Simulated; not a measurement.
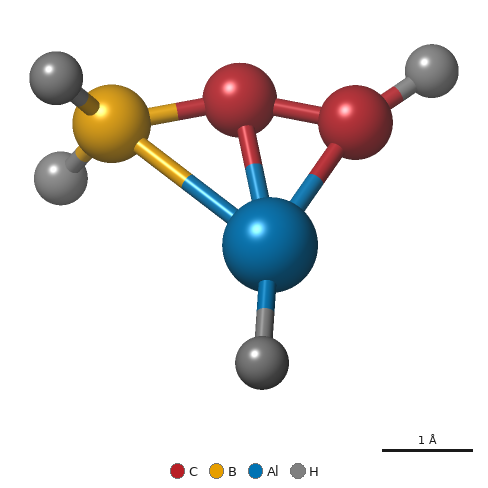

Rendered structure (ball-and-stick style).

Describe the molecule.

Formula C2H4AlB. The point group is Cs.

The parts below concern this one geometry. Atoms keep their numbers from picture to picture. The computed structure is the end point of a PBE0-D4/def2-TZVP optimisation. No frequency run is at hand to confirm it as a minimum.

**Shape**

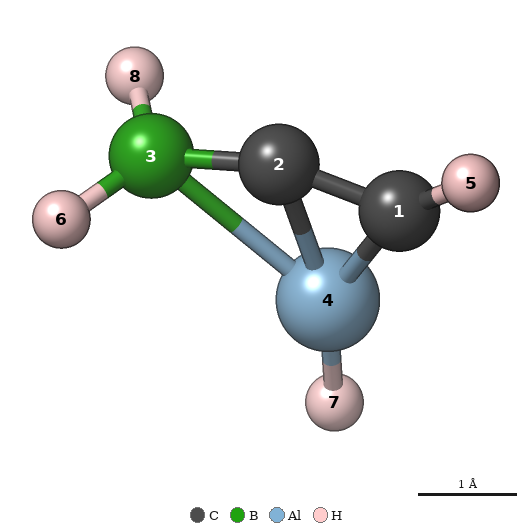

No frequency run is at hand to confirm it as a minimum.

Estimate the angles C1–C2–B3, C1–C2–Al4, C1–Al4–C2, C1–Al4–B3, C2–C1–H5, C2–B3–Al4, C2–Al4–B3, C2–Al4–H7, B3–C2–Al4, B3–Al4–H7, Al4–B3–H6, H6–B3–H8.

```json
{"angle": "C1–C2–B3", "degrees": "154.8"}
{"angle": "C1–C2–Al4", "degrees": "66.2"}
{"angle": "C1–Al4–C2", "degrees": "40.7"}
{"angle": "C1–Al4–B3", "degrees": "78.0"}
{"angle": "C2–C1–H5", "degrees": "128.2"}
{"angle": "C2–B3–Al4", "degrees": "54.2"}
{"angle": "C2–Al4–B3", "degrees": "37.3"}
{"angle": "C2–Al4–H7", "degrees": "166.7"}
{"angle": "B3–C2–Al4", "degrees": "88.5"}
{"angle": "B3–Al4–H7", "degrees": "129.4"}
{"angle": "Al4–B3–H6", "degrees": "109.5"}
{"angle": "H6–B3–H8", "degrees": "120.5"}
```

**Electronic properties**

No frequency run is at hand to confirm it as a minimum. Level of theory: RKS PBE0-D4/def2-TZVPP.

What does the calculation give?

- HOMO energy (Kohn–Sham orbital): −6.63 eV
- LUMO energy (Kohn–Sham orbital): −1.39 eV
- HOMO–LUMO gap: 5.24 eV
- dispersion correction: −12.4 kJ/mol

**Dipole moment**

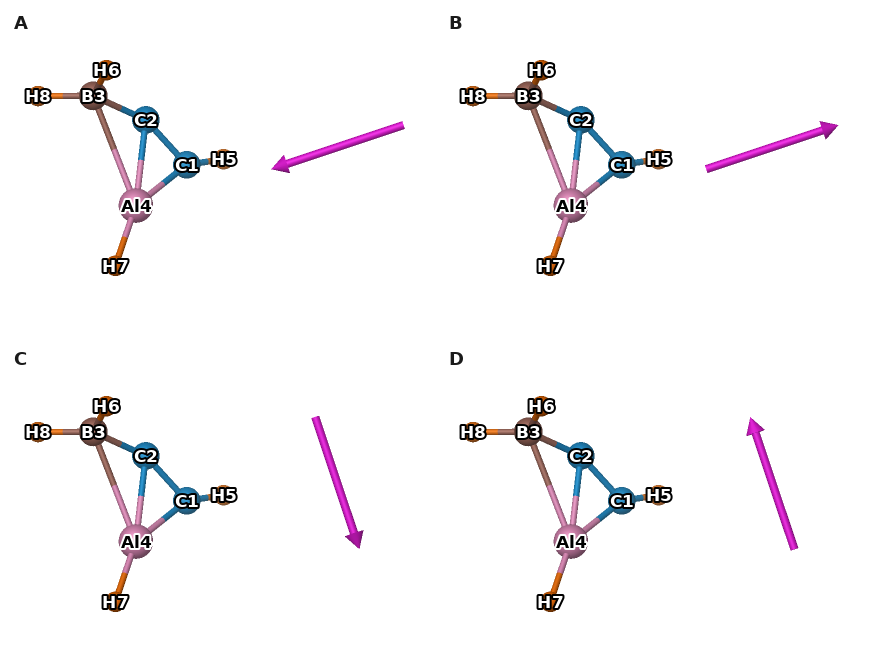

The same molecule four times, each with an arrow. No frequency run is at hand to confirm it as a minimum. Properties computed with RKS PBE0-D4/def2-TZVP.

Which arrow points along the dipole moment, from the negative to the positive end?

Answer. C. The dipole moment is 2.89 D; it points from the side of H6, H8 to the side of H7 (the outermost atoms at the two ends).

**Charges**

The questions are on Mulliken charges. No frequency run is at hand to confirm it as a minimum. Method: RKS PBE0-D4/def2-TZVP.

Which atom carries the highest charge (most positive or least negative)?

Answer. Al4 (0.37 e).

And the lowest?

Answer. B3 (−0.31 e).

Give the Mulliken charges atom by atom.

```
atom  value (e)
  C1      −0.29
  C2       0.09
  B3      −0.31
 Al4       0.37
  H5       0.15
  H6       0.01
  H7      −0.02
  H8       0.01
```

Mulliken values depend strongly on the basis set and can even reverse the polarity of a bond.

Wall time of the runs with 8 atoms in the input: PBE0-D4/def2-TZVPP, 2.7 s; PBE0-D4/def2-TZVP, 27 s. They ran on 2 threads of Arm Neoverse V2. Launch command: `dft run in.yaml --threads 2 --pin off --events-out ev --progress --plain --max-ram 4352MiB`. The times give a sense of scale, and aren't a controlled comparison. The hosts were shared, and the program was a development build.
